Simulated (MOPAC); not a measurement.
**Energy and gradient calculation, with input and output: C₂H₃BrGe**

- system: C₂H₃BrGe, SMILES Br[C]1=[CH][GeH2]1
- method: MNDO, closed shell (MOPAC 23.2.5)

The geometry comes from this level: GFN2-xTB.

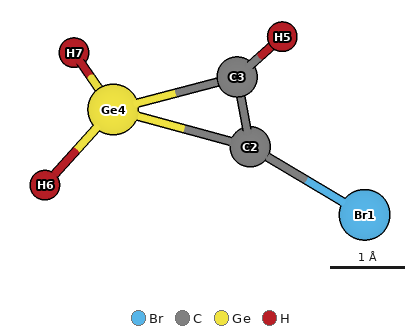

*The structure (ball-and-stick view, seen at a tilt; atoms are numbered from 1 in the order of the input). Sticks mark near contacts.*

## Input file (c2h3brge.mop)
```
MNDO 1SCF BONDS DISP GRADIENTS AUX(PRECISION=6) THREADS=1
C2H3BrGe

Br -1.394090 1 -2.349370 1 0.454180 1
C -0.410110 1 -0.756770 1 0.159940 1
C 0.835000 1 -0.405830 1 0.484410 1
Ge -0.039430 1 1.030420 1 -0.444870 1
H 1.672940 1 -0.850480 1 0.987660 1
H -0.750830 1 2.125870 1 0.283410 1
H 0.086530 1 1.206160 1 -1.924740 1
```

Launched with:
```bash
mopac c2h3brge.mop
```

## Output
```
MOPAC v23.2.5
MNDO CALCULATION RESULTS

 *  MNDO       - The MNDO Hamiltonian to be used
 *  1SCF       - DO 1 SCF AND THEN STOP
 *  THREADS=1  - MULTI-THREADING NOT USED
 *  AUX        - OUTPUT AUXILIARY INFORMATION
 *  GRADIENTS  - ALL GRADIENTS TO BE PRINTED
 *  DISP       - PRINT DISPERSION AND HYDROGEN BOND ENERGIES
 *  BONDS      - FINAL BOND-ORDER MATRIX TO BE PRINTED
MNDO 1SCF BONDS DISP GRADIENTS AUX(PRECISION=6) THREADS=1
 C2H3BrGe

   ATOM   CHEMICAL          X               Y               Z
  NUMBER   SYMBOL      (ANGSTROMS)     (ANGSTROMS)     (ANGSTROMS)

     1      Br         -1.39409000  *  -2.34937000  *   0.45418000  *
     2       C         -0.41011000  *  -0.75677000  *   0.15994000  *
     3       C          0.83500000  *  -0.40583000  *   0.48441000  *
     4      Ge         -0.03943000  *   1.03042000  *  -0.44487000  *
     5       H          1.67294000  *  -0.85048000  *   0.98766000  *
     6       H         -0.75083000  *   2.12587000  *   0.28341000  *
     7       H          0.08653000  *   1.20616000  *  -1.92474000  *

          CARTESIAN COORDINATES

    NO.       ATOM           X           Y           Z

     1        Br         -1.3941     -2.3494      0.4542
     2         C         -0.4101     -0.7568      0.1599
     3         C          0.8350     -0.4058      0.4844
     4        Ge         -0.0394      1.0304     -0.4449
     5         H          1.6729     -0.8505      0.9877
     6         H         -0.7508      2.1259      0.2834
     7         H          0.0865      1.2062     -1.9247

           Empirical Formula: C2 H3 Br Ge  =     7 atoms

      MOLECULAR POINT GROUP   :   Cs

      RHF CALCULATION, NO. OF DOUBLY OCCUPIED LEVELS = 11

 -------------------------------------------------------------------------------
 MNDO 1SCF BONDS DISP GRADIENTS AUX(PRECISION=6) THREADS=1
 C2H3BrGe

     1SCF WAS SPECIFIED, SO BFGS WAS NOT USED
     SCF FIELD WAS ACHIEVED

                              MNDO CALCULATION

          FINAL HEAT OF FORMATION =         76.41179 KCAL/MOL =     319.70692 KJ/MOL

          TOTAL ENERGY            =     -16672.23170 KCAL/MOL = ELECTRONIC ENERGY + CORE-CORE REPULSION
          ENERGY OF ATOMS         =      16748.64349 KCAL/MOL
                              SUM =         76.41179 KCAL/MOL
          DISPERSION ENERGY       =          0.00000 KCAL/MOL
                              SUM =         76.41179 KCAL/MOL = FINAL HEAT OF FORMATION

          TOTAL ENERGY            =       -722.97639 EV
          ELECTRONIC ENERGY       =      -1785.48193 EV
          CORE-CORE REPULSION     =       1062.50554 EV
          COSMO AREA              =        129.79 SQUARE ANGSTROMS
          COSMO VOLUME            =        120.54 CUBIC ANGSTROMS

          GRADIENT NORM           =         88.13473          =       33.31180 PER ATOM
          IONIZATION POTENTIAL    =          9.644444 EV
          HOMO LUMO ENERGIES (EV) =         -9.644  0.142
          NO. OF FILLED LEVELS    =         11
          MOLECULAR WEIGHT        =        179.5397         POINT GROUP:  Cs

          MOLECULAR DIMENSIONS (Angstroms)

            Atom       Atom       Distance
            H     7   Br     1     4.52695
            H     5    H     6     3.40030
            H     5    H     7     2.02626

          SCF CALCULATIONS        =          1

          WALL-CLOCK TIME         =      0.012 SECONDS
          COMPUTATION TIME        =      0.012 SECONDS

          LARGEST ATOMIC GRADIENTS

          Atom     Label                     Cartesian Gradients           Cartesian Coordinates       |Gradient|
                                           X          Y          Z        X          Y          Z

             1      Br                 -30.023    -54.160     11.337   -1.39409   -2.34937    0.45418     62.953
             2       C                  20.705     36.281     -7.383   -0.41011   -0.75677    0.15994     42.421
             4      Ge                  18.129     35.591     -7.869   -0.03943    1.03042   -0.44487     40.710
             3       C                   0.573    -13.423      5.679    0.83500   -0.40583    0.48441     14.586
             6       H                  -7.539     -0.868      2.292   -0.75083    2.12587    0.28341      7.927
             7       H                  -4.743     -3.876     -5.013    0.08653    1.20616   -1.92474      7.915
             5       H                   2.898      0.454      0.957    1.67294   -0.85048    0.98766      3.086

       FINAL  POINT  AND  DERIVATIVES

   PARAMETER     ATOM    TYPE            VALUE        GRADIENT
      1          1 Br    CARTESIAN X    -1.394090    -30.022659  KCAL/ANGSTROM
      2          1 Br    CARTESIAN Y    -2.349370    -54.159615  KCAL/ANGSTROM
      3          1 Br    CARTESIAN Z     0.454180     11.336571  KCAL/ANGSTROM
      4          2  C    CARTESIAN X    -0.410110     20.704910  KCAL/ANGSTROM
      5          2  C    CARTESIAN Y    -0.756770     36.280932  KCAL/ANGSTROM
      6          2  C    CARTESIAN Z     0.159940     -7.383158  KCAL/ANGSTROM
      7          3  C    CARTESIAN X     0.835000      0.572554  KCAL/ANGSTROM
      8          3  C    CARTESIAN Y    -0.405830    -13.423255  KCAL/ANGSTROM
      9          3  C    CARTESIAN Z     0.484410      5.678713  KCAL/ANGSTROM
     10          4 Ge    CARTESIAN X    -0.039430     18.128738  KCAL/ANGSTROM
     11          4 Ge    CARTESIAN Y     1.030420     35.591402  KCAL/ANGSTROM
     12          4 Ge    CARTESIAN Z    -0.444870     -7.868678  KCAL/ANGSTROM
     13          5  H    CARTESIAN X     1.672940      2.898162  KCAL/ANGSTROM
     14          5  H    CARTESIAN Y    -0.850480      0.453791  KCAL/ANGSTROM
     15          5  H    CARTESIAN Z     0.987660      0.956905  KCAL/ANGSTROM
     16          6  H    CARTESIAN X    -0.750830     -7.538608  KCAL/ANGSTROM
     17          6  H    CARTESIAN Y     2.125870     -0.867599  KCAL/ANGSTROM
     18          6  H    CARTESIAN Z     0.283410      2.292294  KCAL/ANGSTROM
     19          7  H    CARTESIAN X     0.086530     -4.743096  KCAL/ANGSTROM
     20          7  H    CARTESIAN Y     1.206160     -3.875657  KCAL/ANGSTROM
     21          7  H    CARTESIAN Z    -1.924740     -5.012647  KCAL/ANGSTROM

   ATOM   CHEMICAL          X               Y               Z
  NUMBER   SYMBOL      (ANGSTROMS)     (ANGSTROMS)     (ANGSTROMS)

     1      Br         -1.39409000  *  -2.34937000  *   0.45418000  *
     2       C         -0.41011000  *  -0.75677000  *   0.15994000  *
     3       C          0.83500000  *  -0.40583000  *   0.48441000  *
     4      Ge         -0.03943000  *   1.03042000  *  -0.44487000  *
     5       H          1.67294000  *  -0.85048000  *   0.98766000  *
     6       H         -0.75083000  *   2.12587000  *   0.28341000  *
     7       H          0.08653000  *   1.20616000  *  -1.92474000  *

                             CARTESIAN COORDINATES

   1   Br       -1.394090000    -2.349370000     0.454180000
   2    C       -0.410110000    -0.756770000     0.159940000
   3    C        0.835000000    -0.405830000     0.484410000
   4   Ge       -0.039430000     1.030420000    -0.444870000
   5    H        1.672940000    -0.850480000     0.987660000
   6    H       -0.750830000     2.125870000     0.283410000
   7    H        0.086530000     1.206160000    -1.924740000

           Empirical Formula: C2 H3 Br Ge  =     7 atoms

      MOLECULAR POINT GROUP   :   Cs

                  EIGENVALUES
 -35.51225 -25.16827 -19.63001 -15.70372 -15.32087 -13.03998 -12.58263 -11.89672
 -10.81851  -9.75811  -9.64444   0.14169   1.09232   1.36090   1.64592   1.94015
   2.54713   5.41780   6.16722

              NET ATOMIC CHARGES AND DIPOLE CONTRIBUTIONS

  ATOM NO.   TYPE          CHARGE      No. of ELECS.   s-Pop       p-Pop
    1         Br          -0.060496        7.0605     1.98645     5.07404
    2          C          -0.408981        4.4090     1.35876     3.05022
    3          C          -0.447463        4.4475     1.30745     3.14001
    4         Ge           1.510449        2.4896     0.84588     1.64367
    5          H           0.096238        0.9038     0.90376
    6          H          -0.344869        1.3449     1.34487
    7          H          -0.344878        1.3449     1.34488
 DIPOLE           X         Y         Z       TOTAL
 POINT-CHG.     1.004     4.605    -1.539     4.958
 HYBRID         0.323    -1.308     0.668     1.504
 SUM            1.327     3.297    -0.871     3.659

          ATOMIC ORBITAL ELECTRON POPULATIONS

     Atom    s        px        py        pz
    1 Br   1.98645   1.75154   1.36154   1.96096
    2  C   1.35876   1.01418   0.98445   1.05160
    3  C   1.30745   0.95413   1.17488   1.01100
    4 Ge   0.84588   0.58087   0.51782   0.54499
    5  H   0.90376
    6  H   1.34487
    7  H   1.34488

          BONDING CONTRIBUTION OF EACH M.O.

  1.6462  0.1635  1.5646  1.7488  2.0215  1.7347  1.1611  0.5643  0.7991  1.5076
  1.7464 -1.8300 -2.0134 -1.9362 -1.8142 -1.5141 -1.6107 -1.9447 -1.9943

            (VALENCIES)   BOND ORDERS

     1 Br     (1.046)     2  C 0.944     4 Ge 0.058     3  C 0.039

     2  C     (3.702)     3  C 1.974     1 Br 0.944     4 Ge 0.760     5  H 0.010

     3  C     (3.809)     2  C 1.974     5  H 0.955     4 Ge 0.821     1 Br 0.039

     4 Ge     (3.348)     6  H 0.843     7  H 0.843     3  C 0.821     2  C 0.760     1 Br 0.058     5  H 0.023

     5  H     (0.991)     3  C 0.955     4 Ge 0.023     2  C 0.010

     6  H     (0.881)     4 Ge 0.843     7  H 0.019

     7  H     (0.881)     4 Ge 0.843     6  H 0.019

 *                    *
 * JOB ENDED NORMALLY *
 *                    *

 TOTAL JOB TIME:             0.02 SECONDS

 == MOPAC DONE ==
```

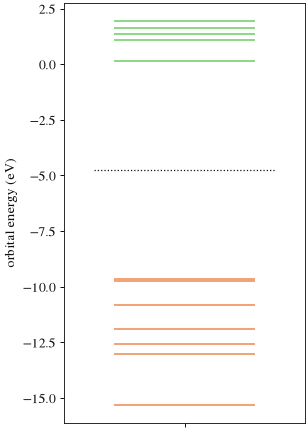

*Orbital energies near the frontier; the dotted line parts filled from empty levels, and levels within 0.02 eV of each other stand side by side.*

Highest filled −9.64 eV, lowest empty 0.14 eV, 9.78 eV apart.

## Key numbers

- outcome: converged
- total energy: −26.568892 hartree
- dispersion energy: 0.000000 hartree
- heat of formation: 76.41 kcal/mol
- basis functions: 19
- largest force: 2.730 eV/Å
- HOMO: −9.64 eV
- LUMO: 0.14 eV
- dipole moment: 3.66 D
- hardware: 1 thread of Arm Neoverse N1, 16 GiB of memory available, shared host
- peak memory: 0.075 GiB

## Remarks

MOPAC's energies along a path are heats of formation.
